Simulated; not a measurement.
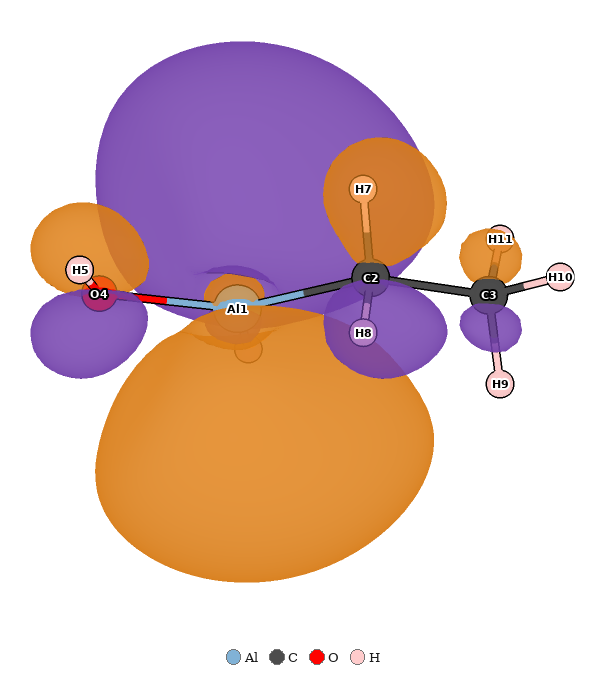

The picture shows: C$_{2}$H$_{7}$AlO. The LUMO at ±0.06 Å⁻³ᐟ² (orange and purple are the two phases), seen from one side.

The reactant side of a reaction path; geometry: PBE0-D4/def2-TZVP.

Theory: RKS PBE0-D4/def2-TZVPP.

Input file:

```
crystal:
  periodic: [false, false, false]
  atoms:
    - {symbol: Al, position_ang: [0.290746, -0.466418, 1.300078]}
    - {symbol: C, position_ang: [-0.021055, 0.527647, -0.358546]}
    - {symbol: C, position_ang: [-0.473690, -0.322217, -1.546537]}
    - {symbol: O, position_ang: [0.795394, 0.312080, 2.724657]}
    - {symbol: H, position_ang: [0.950597, 1.252185, 2.793210]}
    - {symbol: H, position_ang: [0.100020, -2.032340, 1.432696]}
    - {symbol: H, position_ang: [-0.758624, 1.314606, -0.153183]}
    - {symbol: H, position_ang: [0.899080, 1.071060, -0.610608]}
    - {symbol: H, position_ang: [0.262362, -1.090729, -1.798206]}
    - {symbol: H, position_ang: [-0.633618, 0.278399, -2.446946]}
    - {symbol: H, position_ang: [-1.411212, -0.844475, -1.336716]}
basis:
  gaussian: {orbitals: def2-TZVPP}
hamiltonian: {xc: pbe0, dispersion: d4}
output: {orbitals: {seedname: orbitals}}
```

Launched as:

```sh
dft run in.yaml --threads 4 --pin off --events-out ev --progress --plain --max-ram 9574MiB
```

Q: Describe this orbital and give its energy.

A: It lies mainly on Al1 (about 70 %), H6 (about 5 %) and O4 (about 5 %). Its energy is −0.49 eV.

Cost: the PBE0-D4/def2-TZVPP run behind this (11 atoms in its input) needed 2.8 s on 4 threads of AMD EPYC. The host was shared, so the time is rough. The program was a development build.
